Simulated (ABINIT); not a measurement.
## Single-point calculation of WSe$_{3}$

- system: WSe$_{3}$ (P4/mmm, 4 atoms in the cell)
- method: Kohn-Sham DFT of a periodic cell, LDA, PseudoDojo NC SR LDA v0.4.1 standard, no spin polarisation (ABINIT 10.8.3)

The structure was built on a prototype by a generator; it need not be a known phase.

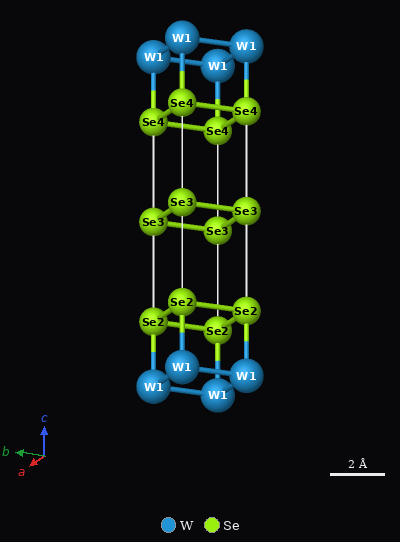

**Figure 1.** The structure as given in the input (ball-and-stick view of the cell of the calculation, seen at an oblique angle; atoms are numbered from 1 in the order of the input). An atom can appear more than once, as a periodic image. Near neighbours in the periodic cell (some may lie outside the picture): W has 2 Se at 2.53 Å and 4 W at 2.61 Å; Se has 4 Se at 2.61 Å and 1 W at 2.53 Å; Se has 4 Se at 2.61 Å.

**Input**
```
pp_dirpath "./"
pseudos "W.upf, Se.upf"

acell 3*1.0 Angstrom
rprim
     2.6115371608     0.0000000000     0.0000000000
     0.0000000000     2.6115371608     0.0000000000
     0.0000000000     0.0000000000    12.8319382117
ntypat 2
znucl 74 34
natom 4
typat 1 2 2 2
xred
     0.0000000000     0.0000000000     0.0000000000
     0.0000000000     0.0000000000     0.1969200000
     0.0000000000     0.0000000000     0.5000000000
     0.0000000000     0.0000000000     0.8030800000
chkprim 0
chksymtnons 0
tolsym 1.0e-6

ecut 40.0

kptopt 1
ngkpt 8 8 2
nshiftk 1
shiftk 0.0 0.0 0.0

ixc 7

nband 38
occopt 3
tsmear 0.05 eV

nstep 100
tolvrs 1.0e-10

iomode 3
prtwf 0
prteig 0
prtebands 0
enunit 1
prtden 1
prtvha 1
prtvclmb 1
prtpot 1
prtelf 1
```

Hardware: 1 thread of Arm Neoverse V1, 24 GiB of memory available, shared host.

Command:
```bash
abinit run.abi > log 2>&1
```

**What the program printed**
```
.Version 10.8.3 of ABINIT
 Symmetries : space group P4/m m m (#123); Bravais tP (primitive tetrag.)
================================================================================
 Values of the parameters that define the memory need of the present run
     intxc =       0    ionmov =       0      iscf =       7    lmnmax =       8
     lnmax =       8     mgfft =     144  mpssoang =       4    mqgrid =    6904
     natom =       4  nloc_mem =       1    nspden =       1   nspinor =       1
    nsppol =       1      nsym =      16    n1xccc =    2501    ntypat =       2
    occopt =       3   xclevel =       1
       mpw =        7180          nfft =      129600          nkpt =          30
================================================================================
================================================================================

--------------------------------------------------------------------------------
------------- Echo of variables that govern the present computation ------------
--------------------------------------------------------------------------------
 -outvars: echo values of preprocessed input variables --------
            acell      1.8897261259E+00  1.8897261259E+00  1.8897261259E+00 Bohr
              amu      1.83850000E+02  7.89600000E+01
          chkprim           0
      chksymtnons           0
             ecut      4.00000000E+01 Hartree
           enunit           1
              ixc           7
         kptrlatt        8    0    0      0    8    0      0    0    2
          kptrlen      3.94807200E+01
            natom           4
            nband          38
            ngfft          30      30     144
             nkpt          30
            nstep         100
             nsym          16
           ntypat           2
           occopt           3
        prtebands           0
           prteig           0
           prtelf           1
           prtpot           1
         prtvclmb           1
           prtvha           1
            prtwf           0
            rprim      2.6115371608E+00  0.0000000000E+00  0.0000000000E+00
                       0.0000000000E+00  2.6115371608E+00  0.0000000000E+00
                       0.0000000000E+00  0.0000000000E+00  1.2831938212E+01
          spgroup         123
           tolsym      1.00000000E-06
           tolvrs      1.00000000E-10
           tsmear      1.83746611E-03 Hartree
            typat      1  2  2  2
           xangst      0.0000000000E+00  0.0000000000E+00  0.0000000000E+00
                       0.0000000000E+00  0.0000000000E+00  2.5268652726E+00
                       0.0000000000E+00  0.0000000000E+00  6.4159691059E+00
                       0.0000000000E+00  0.0000000000E+00  1.0305072939E+01
            xcart      0.0000000000E+00  0.0000000000E+00  0.0000000000E+00
                       0.0000000000E+00  0.0000000000E+00  4.7750833224E+00
                       0.0000000000E+00  0.0000000000E+00  1.2124424442E+01
                       0.0000000000E+00  0.0000000000E+00  1.9473765562E+01
             xred      0.0000000000E+00  0.0000000000E+00  0.0000000000E+00
                       0.0000000000E+00  0.0000000000E+00  1.9692000000E-01
                       0.0000000000E+00  0.0000000000E+00  5.0000000000E-01
                       0.0000000000E+00  0.0000000000E+00  8.0308000000E-01
            znucl       74.00000   34.00000

================================================================================

 chkinp: Checking input parameters for consistency.

================================================================================
== DATASET  1 ==================================================================

--- !DatasetInfo
iteration_state: {dtset: 1, }
dimensions: {natom: 4, nkpt: 30, mband: 38, nsppol: 1, nspinor: 1, nspden: 1, mpw: 7180, }
cutoff_energies: {ecut:  40.0, pawecutdg:  -1.0, }
electrons: {nelect:   6.20000000E+01, charge:   0.00000000E+00, occopt:   3.00000000E+00, tsmear:   1.83746611E-03, }
meta: {optdriver: 0, ionmov: 0, optcell: 0, iscf: 7, paral_kgb: 0, }
...

 Exchange-correlation functional for the present dataset will be:
  LDA: Perdew-Wang 92 LSD fit to Ceperley-Alder data - ixc=7
  J.P.Perdew and Y.Wang, PRB 45, 13244 (1992)

 Real(R)+Recip(G) space primitive vectors, cartesian coordinates (Bohr,Bohr^-1):
 R(1)=  4.9350900  0.0000000  0.0000000  G(1)=  0.2026305  0.0000000  0.0000000
 R(2)=  0.0000000  4.9350900  0.0000000  G(2)=  0.0000000  0.2026305  0.0000000
 R(3)=  0.0000000  0.0000000 24.2488489  G(3)=  0.0000000  0.0000000  0.0412391
 Unit cell volume ucvol=  5.9058346E+02 bohr^3
 Angles (23,13,12)=  9.00000000E+01  9.00000000E+01  9.00000000E+01 degrees

 getcut: wavevector=  0.0000  0.0000  0.0000  ngfft=  30  30 144
         ecut(hartree)=     40.000   => boxcut(ratio)=   2.08582

--- Pseudopotential description ------------------------------------------------
- pspini: atom type   1  psp file is ./W.upf
12 -1012 3 -1 1380                            pspcod,pspxc,lmax,lloc,mmax
     nproj     2     2     2     2

- pspini: atom type   2  psp file is ./Se.upf
12 -1012 2 -1 1198                            pspcod,pspxc,lmax,lloc,mmax
     nproj     2     2     2     0

   5.97725250E+03                                ecore*ucvol(ha*bohr**3)
--------------------------------------------------------------------------------

================================================================================

--- !BeginCycle
iteration_state: {dtset: 1, }
solver: {iscf: 7, nstep: 100, nline: 4, wfoptalg: 0, }
tolerances: {tolvrs: 1.00E-10, }
...

     iter   Etot(hartree)      deltaE(h)  residm     vres2
 ETOT  1  -436.82200824274    -4.368E+02 2.016E+00 2.556E+04
 ETOT  2  -438.52898899298    -1.707E+00 2.129E-01 5.151E+04
 ETOT  3  -439.40947829076    -8.805E-01 1.173E-01 1.904E+02
 ETOT  4  -439.41325220237    -3.774E-03 2.376E-02 1.317E+02
 ETOT  5  -439.41497176257    -1.720E-03 4.058E-02 2.889E+00
 ETOT  6  -439.41508080520    -1.090E-04 6.656E-03 2.721E+00
 ETOT  7  -439.41511322704    -3.242E-05 4.236E-03 7.285E-02
 ETOT  8  -439.41511481931    -1.592E-06 1.680E-03 9.220E-03
 ETOT  9  -439.41511497681    -1.575E-07 3.844E-03 1.537E-04
 ETOT 10  -439.41511497991    -3.105E-09 5.512E-04 7.617E-05
 ETOT 11  -439.41511498105    -1.137E-09 2.708E-03 1.675E-05
 ETOT 12  -439.41511498126    -2.107E-10 3.325E-04 2.324E-07
 ETOT 13  -439.41511498128    -1.728E-11 1.556E-03 4.935E-09
 ETOT 14  -439.41511498125     3.052E-11 1.766E-04 2.244E-11

 At SCF step   14       vres2   =  2.24E-11 < tolvrs=  1.00E-10 =>converged.

 Compute ELF
--------------------------------------------------------------------------------

 Compute kinetic energy density

 Compute gradient of the electron density
 Electron Localization Function (ELF) [min:0;max:1]
)     Maximum=    8.5269E-01  at reduced coord.    0.0000    0.0000    0.5903
)     Minimum=    0.0000E+00  at reduced coord.    0.0000    0.0000    0.1944
   Integrated=    1.9304E+02

--------------------------------------------------------------------------------
 End of ELF section

 Cartesian components of stress tensor (hartree/bohr^3)
  sigma(1 1)= -1.39154786E-04  sigma(3 2)=  0.00000000E+00
  sigma(2 2)= -1.39154786E-04  sigma(3 1)=  0.00000000E+00
  sigma(3 3)=  1.16468022E-05  sigma(2 1)=  0.00000000E+00

--- !ResultsGS
iteration_state: {dtset: 1, }
comment   : Summary of ground state results
lattice_vectors:
- [  4.9350900,   0.0000000,   0.0000000, ]
- [  0.0000000,   4.9350900,   0.0000000, ]
- [  0.0000000,   0.0000000,  24.2488489, ]
lattice_lengths: [   4.93509,    4.93509,   24.24885, ]
lattice_angles: [ 90.000,  90.000,  90.000, ] # degrees, (23, 13, 12)
lattice_volume:   5.9058346E+02
convergence: {deltae:  3.052E-11, res2:  2.244E-11, residm:  1.766E-04, diffor: null, }
etotal    :  -4.39415115E+02
entropy   :   0.00000000E+00
fermie    :   2.60636527E-01
cartesian_stress_tensor: # hartree/bohr^3
- [ -1.39154786E-04,   0.00000000E+00,   0.00000000E+00, ]
- [  0.00000000E+00,  -1.39154786E-04,   0.00000000E+00, ]
- [  0.00000000E+00,   0.00000000E+00,   1.16468022E-05, ]
pressure_GPa:   2.6152E+00
xred      :
- [  0.0000E+00,   0.0000E+00,   0.0000E+00,  W]
- [  0.0000E+00,   0.0000E+00,   1.9692E-01, Se]
- [  0.0000E+00,   0.0000E+00,   5.0000E-01, Se]
- [  0.0000E+00,   0.0000E+00,   8.0308E-01, Se]
cartesian_forces: # hartree/bohr
- [ -0.00000000E+00,  -0.00000000E+00,  -0.00000000E+00, ]
- [ -0.00000000E+00,  -0.00000000E+00,   4.42828085E-03, ]
- [ -0.00000000E+00,  -0.00000000E+00,  -0.00000000E+00, ]
- [ -0.00000000E+00,  -0.00000000E+00,  -4.42828085E-03, ]
force_length_stats: {min:   0.00000000E+00, max:   4.42828085E-03, mean:   2.21414042E-03, }
...

 Integrated electronic density in atomic spheres:
 ------------------------------------------------
 Atom  Sphere_radius  Integrated_density
    1        2.00000         10.24967404
    2        2.00000         13.23650967
    3        2.00000         13.15122438
    4        2.00000         13.23650967
================================================================================

 ----iterations are completed or convergence reached----

 Mean square residual over all n,k,spin=   55.370E-08; max=  17.660E-05
 reduced coordinates (array xred) for    4 atoms
       0.000000000000      0.000000000000      0.000000000000
       0.000000000000      0.000000000000      0.196920000000
       0.000000000000      0.000000000000      0.500000000000
       0.000000000000      0.000000000000      0.803080000000
 rms dE/dt=  4.3838E-02; max dE/dt=  1.0738E-01; dE/dt below (all hartree)
    1       0.000000000000      0.000000000000      0.000000000000
    2       0.000000000000      0.000000000000     -0.107380713078
    3       0.000000000000      0.000000000000      0.000000000000
    4       0.000000000000      0.000000000000      0.107380713078

 cartesian coordinates (angstrom) at end:
    1      0.00000000000000     0.00000000000000     0.00000000000000
    2      0.00000000000000     0.00000000000000     2.52686527264796
    3      0.00000000000000     0.00000000000000     6.41596910585000
    4      0.00000000000000     0.00000000000000    10.30507293905204

 cartesian forces (hartree/bohr) at end:
    1     -0.00000000000000    -0.00000000000000    -0.00000000000000
    2     -0.00000000000000    -0.00000000000000     0.00442828084701
    3     -0.00000000000000    -0.00000000000000    -0.00000000000000
    4     -0.00000000000000    -0.00000000000000    -0.00442828084701
 frms,max,avg= 1.8078381E-03 4.4282808E-03   0.000E+00  0.000E+00  0.000E+00 h/b

 cartesian forces (eV/Angstrom) at end:
    1     -0.00000000000000    -0.00000000000000    -0.00000000000000
    2     -0.00000000000000    -0.00000000000000     0.22771135667334
    3     -0.00000000000000    -0.00000000000000    -0.00000000000000
    4     -0.00000000000000    -0.00000000000000    -0.22771135667334
 frms,max,avg= 9.2962772E-02 2.2771136E-01   0.000E+00  0.000E+00  0.000E+00 e/A
 length scales=  1.889726125908  1.889726125908  1.889726125908 bohr
              =  1.000000000000  1.000000000000  1.000000000000 angstroms
 Fermi (or HOMO) energy (eV) =   7.09228   Average Vxc (eV)= -11.22634
 Eigenvalues (   eV  ) for nkpt=  30  k points:
 kpt#   1, nband= 38, wtk=  0.00781, kpt=  0.0000  0.0000  0.0000 (reduced coord)
 -66.86941  -41.87515  -41.87514  -41.81680  -41.81679  -41.67584  -41.67584  -41.67579
 -41.67579  -41.66310  -41.66204  -41.12074  -41.06247  -40.88650  -40.88650  -40.85517
 -31.29918  -30.34649  -30.34649   -9.76622   -9.54543   -8.52376   -0.51588    1.37731
   1.95671    3.23964    3.30207    8.79750    8.79750    8.81874   10.16439   10.16439
  11.20549   11.20549   11.27544   11.27544   11.91690   12.28193
 prteigrs : prtvol=0 or 1, do not print more k-points.

--- !EnergyTerms
iteration_state     : {dtset: 1, }
comment             : Components of total free energy in Hartree
kinetic             :  2.55635988999682E+02
hartree             :  1.38802648013035E+02
xc                  : -8.80749902658325E+01
Ewald energy        : -2.28469228714883E+02
psp_core            :  1.01209276597932E+01
local_psp           : -3.87273526585956E+02
non_local_psp       : -1.40156011351560E+02
internal            : -4.39414192245721E+02
'-kT*entropy'       : -9.22735524290780E-04
total_energy        : -4.39415114981245E+02
total_energy_eV     : -1.19570944160768E+04
band_energy         : -5.64758898300932E+01
...

 Cartesian components of stress tensor (hartree/bohr^3)
  sigma(1 1)= -1.39154786E-04  sigma(3 2)=  0.00000000E+00
  sigma(2 2)= -1.39154786E-04  sigma(3 1)=  0.00000000E+00
  sigma(3 3)=  1.16468022E-05  sigma(2 1)=  0.00000000E+00

-Cartesian components of stress tensor (GPa)         [Pressure=  2.6152E+00 GPa]
- sigma(1 1)= -4.09407516E+00  sigma(3 2)=  0.00000000E+00
- sigma(2 2)= -4.09407516E+00  sigma(3 1)=  0.00000000E+00
- sigma(3 3)=  3.42660752E-01  sigma(2 1)=  0.00000000E+00

== END DATASET(S) ==============================================================
================================================================================

 -outvars: echo values of variables after computation  --------
            acell      1.8897261259E+00  1.8897261259E+00  1.8897261259E+00 Bohr
           etotal     -4.3941511498E+02
            fcart     -0.0000000000E+00 -0.0000000000E+00 -0.0000000000E+00
                      -0.0000000000E+00 -0.0000000000E+00  4.4282808470E-03
                      -0.0000000000E+00 -0.0000000000E+00 -0.0000000000E+00
                      -0.0000000000E+00 -0.0000000000E+00 -4.4282808470E-03
            rprim      2.6115371608E+00  0.0000000000E+00  0.0000000000E+00
                       0.0000000000E+00  2.6115371608E+00  0.0000000000E+00
                       0.0000000000E+00  0.0000000000E+00  1.2831938212E+01
           strten     -1.3915478642E-04 -1.3915478642E-04  1.1646802249E-05
                       0.0000000000E+00  0.0000000000E+00  0.0000000000E+00
           xangst      0.0000000000E+00  0.0000000000E+00  0.0000000000E+00
                       0.0000000000E+00  0.0000000000E+00  2.5268652726E+00
                       0.0000000000E+00  0.0000000000E+00  6.4159691059E+00
                       0.0000000000E+00  0.0000000000E+00  1.0305072939E+01
             xred      0.0000000000E+00  0.0000000000E+00  0.0000000000E+00
                       0.0000000000E+00  0.0000000000E+00  1.9692000000E-01
                       0.0000000000E+00  0.0000000000E+00  5.0000000000E-01
                       0.0000000000E+00  0.0000000000E+00  8.0308000000E-01
 Calculation completed.
```

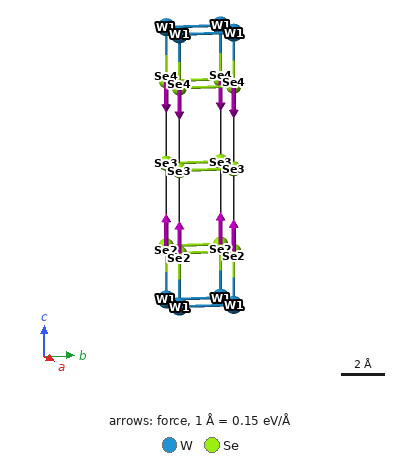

**Figure 2.** Forces on the atoms as pink arrows (ball-and-stick view of the cell of the calculation, seen slightly off an axis; atoms are numbered from 1 in the order of the input). The largest act on Se2, Se4 (0.23 eV/Å). The geometry is not a stationary point of this energy.

**Results in brief**

| quantity | value |
| --- | --- |
| outcome | converged |
| space group (tolerance 0.01 Å) | P4/mmm (123) |
| electrons treated | 62 |
| free energy | −11957.0944 eV |
| Fermi energy | 7.092 eV |
| gap on the k-point mesh | none (metallic) |
| pressure | 2.62 GPa |
| largest force (length of the vector) | 0.228 eV/Å |
| wall time | 7.4 min |
| peak memory | 0.19 GiB |

**Remarks**

Spin–orbit coupling is left out, which matters for W.
